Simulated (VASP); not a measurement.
# SnSe monolayer and its bilayer, part 7 of 7

Aim: relax SnSe monolayer, place its levels against the vacuum, then find how two sheets stack and bind.

VASP 6.6.1, plane waves and PAW; the level of theory is named at each step.

So far. Step 15 (A rigid stacking): Energy at zero smearing: -34.69941 eV. Step 16 (Relaxing the bilayer): The run ended after 21 ionic steps, 0.049 eV below its first step, once the forces on the free atoms met EDIFFG = -0.015.

### 17. Levels and bands of the bilayer

Level of this step: PBE with D3(BJ); plane waves and PAW (Sn, Se) (VASP).

The same static run as for one sheet shows what the neighbour does to the levels.

Input file INCAR:

```
SYSTEM = SnSe
PREC = Normal
ENCUT = 350
EDIFF = 1E-06
NELM = 120
ISMEAR = 0
SIGMA = 0.03
LREAL = .FALSE.
ALGO = Fast
GGA = PE
IVDW = 12
NBANDS = 28
LORBIT = 11
LWAVE = .FALSE.
LCHARG = .FALSE.
KPAR = 4
IDIPOL = 3
LDIPOL = .TRUE.
DIPOL = 0.5 0.5 0.5
LVHAR = .TRUE.
LVACPOTAV = .TRUE.
NEDOS = 1500
```

Input file POSCAR:

```
SnSe
1.0
    4.4899724930      0.0000000000      0.0000000000
    0.0000000000      4.2689688995      0.0000000000
    0.0000000000      0.0000000000     25.8405033224
Sn Se
4 4
Direct
    0.0997464363      0.0000000000      0.4474258625
    0.5993543816      0.5000000000      0.3334348052
    0.4006456184      0.0000000000      0.6665651948
    0.9002535637      0.5000000000      0.5525741375
    0.5161365303      0.5000000000      0.4382404899
    0.0191777253      0.0000000000      0.3419080685
    0.9808222747      0.5000000000      0.6580919315
    0.4838634697      0.0000000000      0.5617595101
```

Input file KPOINTS:

```
Automatic mesh
0
Gamma
7 7 1
0 0 0
```

Input file KPOINTS_OPT:

```
Line mode
14
Line-mode
Reciprocal
  0.00000000   0.00000000   0.00000000 GAMMA
 -0.50000000   0.00000000   0.00000000 X

 -0.50000000   0.00000000   0.00000000 X
 -0.50000000  -0.50000000   0.00000000 S

 -0.50000000  -0.50000000   0.00000000 S
  0.00000000  -0.50000000   0.00000000 Y

  0.00000000  -0.50000000   0.00000000 Y
  0.00000000   0.00000000   0.00000000 GAMMA

  0.00000000   0.00000000   0.00000000 GAMMA
 -0.50000000  -0.50000000   0.00000000 S
```

The projector-augmented-wave data sets are Sn and Se (PBE family, release 64).

Started as:

```bash
$ mpirun -np 4 vasp_std
```

The log of the run:

```text
[... set-up lines as in an earlier step ...]
 entering main loop
       N       E                     dE             d eps       ncg     rms          rms(c)
DAV:   1     0.228809826760E+03    0.22881E+03   -0.10517E+04   896   0.764E+02
DAV:   2    -0.588656745959E+00   -0.22940E+03   -0.22374E+03  1304   0.158E+02
DAV:   3    -0.322637358474E+02   -0.31675E+02   -0.31290E+02  1036   0.643E+01
DAV:   4    -0.336150185210E+02   -0.13513E+01   -0.13459E+01  1304   0.147E+01
DAV:   5    -0.336408705869E+02   -0.25852E-01   -0.25823E-01  1140   0.199E+00    0.640E+00
RMM:   6    -0.327102578222E+02    0.93061E+00   -0.16160E+00   910   0.378E+00    0.381E+00
RMM:   7    -0.327031996113E+02    0.70582E-02   -0.12652E+00   971   0.316E+00    0.149E+00
RMM:   8    -0.326776629229E+02    0.25537E-01   -0.24027E-01   977   0.176E+00    0.340E-01
RMM:   9    -0.326688398016E+02    0.88231E-02   -0.36273E-02  1136   0.700E-01    0.116E-01
RMM:  10    -0.326691515726E+02   -0.31177E-03   -0.11772E-02  1267   0.304E-01    0.926E-02
RMM:  11    -0.326685714913E+02    0.58008E-03   -0.24021E-03  1111   0.173E-01    0.420E-02
RMM:  12    -0.326687021377E+02   -0.13065E-03   -0.40064E-04  1175   0.745E-02    0.237E-02
RMM:  13    -0.326691843872E+02   -0.48225E-03   -0.34789E-04  1119   0.577E-02    0.164E-02
RMM:  14    -0.326693034974E+02   -0.11911E-03   -0.82654E-05  1256   0.256E-02    0.104E-02
RMM:  15    -0.326694036142E+02   -0.10012E-03   -0.20732E-05  1105   0.153E-02    0.389E-03
RMM:  16    -0.326694476484E+02   -0.44034E-04   -0.94769E-06  1031   0.920E-03    0.206E-03
RMM:  17    -0.326694810446E+02   -0.33396E-04   -0.99489E-06   976   0.722E-03    0.196E-03
RMM:  18    -0.326695186331E+02   -0.37589E-04   -0.23403E-06   881   0.408E-03    0.153E-03
RMM:  19    -0.326695539631E+02   -0.35330E-04   -0.34475E-06   921   0.460E-03    0.157E-03
RMM:  20    -0.326695625056E+02   -0.85425E-05   -0.64367E-07   656   0.203E-03    0.863E-04
RMM:  21    -0.326695688811E+02   -0.63754E-05   -0.56651E-07   706   0.198E-03    0.186E-04
RMM:  22    -0.326695697813E+02   -0.90020E-06   -0.10407E-07   446   0.110E-03
 [... a notice as in an earlier step ...]

   1 F= -.35026887E+02 E0= -.35026887E+02  d E =-.289883E-12
 Start KPOINTS_OPT (optional k-point list driver)
k-point batch [1-16\70]
       N       E                     dE             ncg
DAV:   1     0.324375586914E+03   -0.53175E+04      896
DAV:   2    -0.317189402327E+04   -0.34963E+04     1400
DAV:   3    -0.367594388318E+04   -0.50405E+03     1048
DAV:   4    -0.369626050013E+04   -0.20317E+02     1320
DAV:   5    -0.369661092986E+04   -0.35043E+00     1144
DAV:   6    -0.369662121965E+04   -0.10290E-01     1336
DAV:   7    -0.369662140550E+04   -0.18585E-03     1160
DAV:   8    -0.369662141223E+04   -0.67262E-05     1144
DAV:   9    -0.369662141256E+04   -0.33252E-06      848
[...]
k-point batch [65-70\70]
       N       E                     dE             ncg
DAV:   1     0.201534848988E+04   -0.56070E+04      336
DAV:   2     0.702935260401E+03   -0.13124E+04      456
DAV:   3     0.538782503918E+03   -0.16415E+03      400
DAV:   4     0.533083443554E+03   -0.56991E+01      440
DAV:   5     0.532922278392E+03   -0.16117E+00      448
DAV:   6     0.532914505330E+03   -0.77731E-02      456
DAV:   7     0.532914170887E+03   -0.33444E-03      448
DAV:   8     0.532914150400E+03   -0.20487E-04      416
DAV:   9     0.532914149098E+03   -0.13018E-05      384
DAV:  10     0.532914149009E+03   -0.88625E-07      304
```

The job ended after 56 s (4 MPI ranks of AMD EPYC 9R14 (Zen 4), shared host; peak memory 1.4 GiB; 3.5 min of CPU time).

OUTCAR, selected parts (step 17):

```text
   NELECT =      40.0000    total number of electrons

 E-fermi :  -0.7389

 k-point     1 :       0.0000    0.0000    0.0000
  band No.  band energies     occupation
    ...
     16      -2.4996      2.00000
     17      -2.4591      2.00000
     18      -2.3992      2.00000
     19      -1.3162      2.00000
     20      -1.2573      2.00000
     21       0.4209      0.00000
     22       1.8693      0.00000
     23       2.0068      0.00000
     24       2.1837      0.00000
     25       2.5068      0.00000
    ...

 Edisp (eV)   -2.35732

  Total      -1.17851    -1.72219    -0.08260     0.00000     0.00000     0.12858
  in kB      -3.81221    -5.57087    -0.26719     0.00000     0.00000     0.41592
  external pressure =       -3.22 kB  Pullay stress =        0.00 kB

 POSITION                                       TOTAL-FORCE (eV/Angst)
 -----------------------------------------------------------------------------------
      0.44786      0.00000     11.56171         0.003310      0.000000      0.009406
      2.69108      2.13448      8.61612         0.000142      0.000000      0.005705
      1.79889      0.00000     17.22438        -0.000142      0.000000     -0.005705
      4.04211      2.13448     14.27879        -0.003310      0.000000     -0.009406
      2.31744      2.13448     11.32435        -0.008747      0.000000      0.006730
      0.08611      0.00000      8.83508        -0.014004      0.000000     -0.004847
      4.40387      2.13448     17.00543         0.014004      0.000000      0.004847
      2.17253      0.00000     14.51615         0.008747      0.000000     -0.006730
 -----------------------------------------------------------------------------------
    total drift:                                0.000000      0.000000     -0.000000

  FREE ENERGIE OF THE ION-ELECTRON SYSTEM (eV)
  ---------------------------------------------------
  free  energy   TOTEN  =       -35.0268872995 eV

  energy  without entropy=      -35.0268872995  energy(sigma->0) =      -35.02688730

 vacuum level on the upper side and lower side of the slab         3.621         3.621

[... 10 parts as in an earlier step ...]

[... 8 further parts left out ...]
```

This step gave:

```
electronic cycles                                 : 22
Fermi energy                                      : -0.7389 eV
least gap on mesh and path                        : 0.9406 eV
least direct gap on mesh and path                 : 1.073 eV
vacuum levels                                     : 3.621, 3.621 eV
ionisation potentials of the upper and lower face : 4.463, 4.463 eV
electron affinities of the upper and lower face   : 3.523, 3.523 eV
```

The electronic bands at the labelled points (eV, zero at the valence-band top; v1 is the highest filled band, c1 the lowest empty one):

| point | v4 | v3 | v2 | v1 | c1 | c2 | c3 | c4 |
| --- | --- | --- | --- | --- | --- | --- | --- | --- |
| Γ | -1.62 | -1.56 | -0.47 | -0.42 | 1.26 | 2.71 | 2.85 | 3.03 |
| X | -0.60 | -0.51 | -0.34 | -0.22 | 1.22 | 1.36 | 1.57 | 1.61 |
| S | -1.73 | -1.73 | -1.28 | -1.28 | 2.94 | 2.94 | 3.04 | 3.04 |
| Y | -0.95 | -0.95 | -0.56 | -0.56 | 1.34 | 1.34 | 1.52 | 1.52 |
| Γ | -1.62 | -1.56 | -0.47 | -0.42 | 1.26 | 2.71 | 2.85 | 3.03 |
| S | -1.73 | -1.73 | -1.28 | -1.28 | 2.94 | 2.94 | 3.04 | 3.04 |

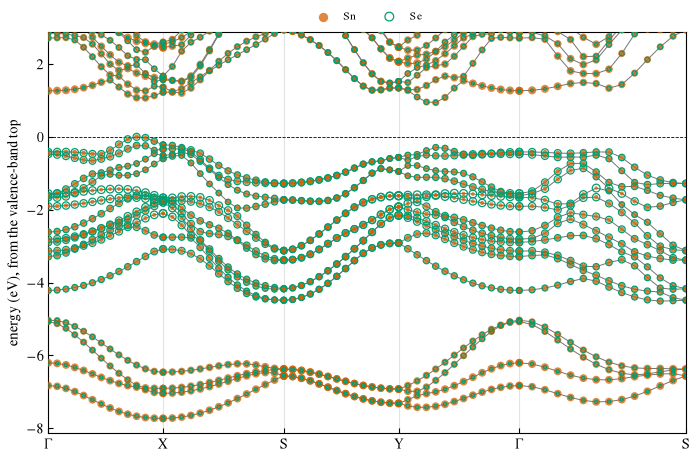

Electronic bands along the path; dots are coloured as in the legend, and their area grows with the weight.

The planar average of the electrostatic potential oscillates, so the rows of the table below give means over windows of 2.5 Å about each position, cut where the curve ends. Its maxima inside the range that stand out by 2 % of the span (Å: eV): 10.1: 2.32, 12.9: 2.59, 15.7: 2.32. Its minima: 8.7: -10.3, 11.4: -10.3, 14.4: -10.3, 17.1: -10.3.

Zero at the Fermi level. Planar average of the electrostatic potential against height; means over each step:

| height (Å) | planar average of the electrostatic potential (eV) |
| --- | --- |
| 0.0 | 4.36 |
| 2.5 | 4.36 |
| 5.0 | 4.35 |
| 7.5 | -0.445 |
| 10.0 | -3.73 |
| 12.5 | -2.87 |
| 15.0 | -4.22 |
| 17.5 | -4.27 |
| 20.0 | 4.27 |
| 22.5 | 4.36 |
| 25.0 | 4.36 |

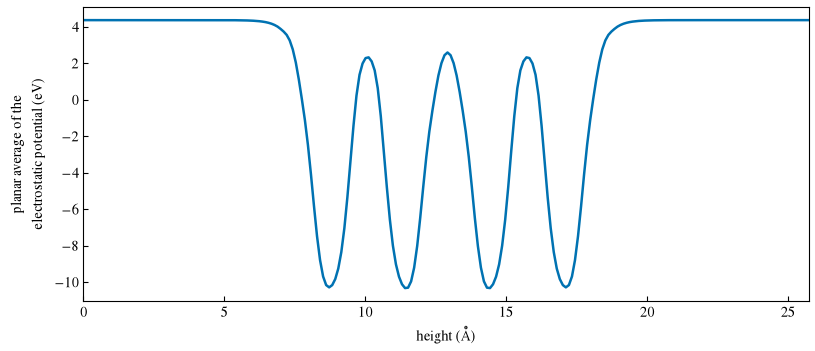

Planar average of the electrostatic potential against height.

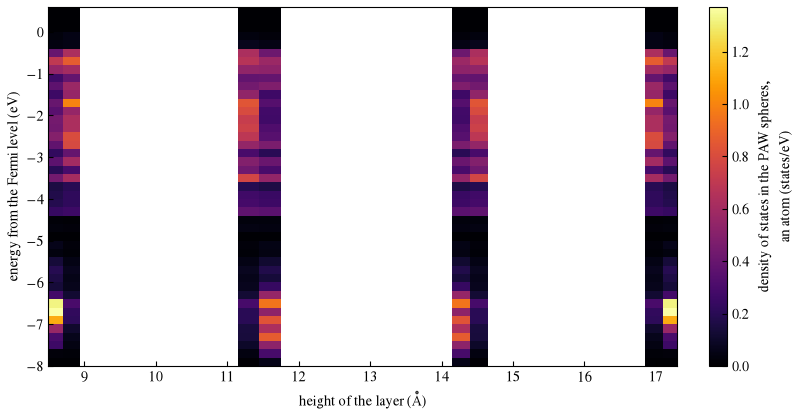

Density of states in the PAW spheres, an atom over height of the layer and energy from the Fermi level.

The map of layer states is cut here 0.5 eV above the Fermi level, so it leaves out the states above that.

The vacuum level lies 4.46 eV above the highest filled level at the upper face; both faces agree, as the slab has next to no dipole.

The program found no field-free point at its default tolerance, but its printed level agrees with the flat part of the planar average.

### 18. Putting the energies together

This step: monolayer and bilayer, PBE + D3(BJ); plane waves and PAW (VASP 6.6.1).

Derived from the runs above.

Numbers from this step:

```
polarisability per area of the slab or monolayer : 0.4368 Å
gap with spin orbit                              : 1.057 eV
binding energy                                   : -32.61 meV/Å²
interlayer gap                                   : 2.717 Å
bilayer gap                                      : 0.9406 eV
bilayer level below vacuum                       : 4.463 eV
lattice a                                        : 4.490 Å
lattice b                                        : 4.269 Å
thickness                                        : 2.870 Å
monolayer gap                                    : 1.131 eV
ionisation potential at the upper face           : 4.479 eV
```

VASP counts both for electrons: a positive EFIELD is a field along -c, and a positive dipole, in electrons times A, points along -c. Field, by row:

| EFIELD (eV/Å) | dipole along z of the monolayer (e Å) | energy change of the monolayer (eV) |
| --- | --- | --- |
| -0.1 | -0.05814 | -0.002908 |
| 0 | 0 | 0 |
| 0.1 | 0.05815 | -0.002908 |

Rigid sheets, 3.1 Å apart. Stackings, by row:

| stacking | energy above the lowest (meV/Å²) |
| --- | --- |
| turned by 180 degrees, shift 0.50 0.00 | 0 |
| same orientation, shift 0.00 0.50 | 0.7554 |
| same orientation, shift 0.50 0.00 | 2.054 |
| turned by 180 degrees, shift 0.00 0.50 | 3.635 |
| same orientation, shift 0.00 0.00 | 7.963 |
| turned by 180 degrees, shift 0.00 0.00 | 10.88 |
| turned by 180 degrees, shift 0.50 0.50 | 14.53 |
| same orientation, shift 0.50 0.50 | 21.08 |

The polarisability is the slope of the dipole against the field, as a volume for each unit of area.

### 19. What came out

| Quantity | Value |
| --- | --- |
| lattice a | 4.49 Å |
| monolayer gap | 1.13 eV |
| gap with spin orbit | 1.06 eV |
| binding energy | -32.6 meV/Å² |
| interlayer gap | 2.72 Å |
| bilayer gap | 0.941 eV |
| polarisability per area of the slab or monolayer | 0.437 Å |

**Reading.** The monolayer relaxes to a = 4.490 Å and b = 4.269 Å and has a gap of 1.13 eV (1.06 eV with spin-orbit coupling). The ionisation potential is 4.48 eV at both faces. Of 8 rigid stackings the lowest has the upper sheet turned by 180 degrees and shifted by (0.50, 0.00) in cell vectors, and the highest lies 21.1 meV/Å² above it. Relaxed, the sheets lie 2.72 Å apart and bind by 32.6 meV/Å². The next stacking lies close, and only the lowest was relaxed, so the order could change. The second sheet narrows the gap, to 0.94 eV. All runs are without spin polarisation. The bilayer keeps the monolayer's lattice, and only high-symmetry stackings were tried. Semilocal gaps are too small. Levels against the vacuum, binding and the bilayer's gap are without spin-orbit coupling.

[Lines on the potential files, build, host, timing and source positions are cut from VASP's logs without a mark.]

[Logs are printed without paths, hosts, clocks, repeated set-up lines and the standing remarks that a program may print on its own settings, such as how far it seeks lower states.]

[Hosts, paths, dates, database ids (printed as entryN), source tags and the programs' standing remarks are cut or masked in the printed files.]

[Runs that stopped without an error message from VASP are left out.]

[In band tables of VASP the shares of atoms and orbitals are scaled to a sum of 1 inside the atoms' spheres.]
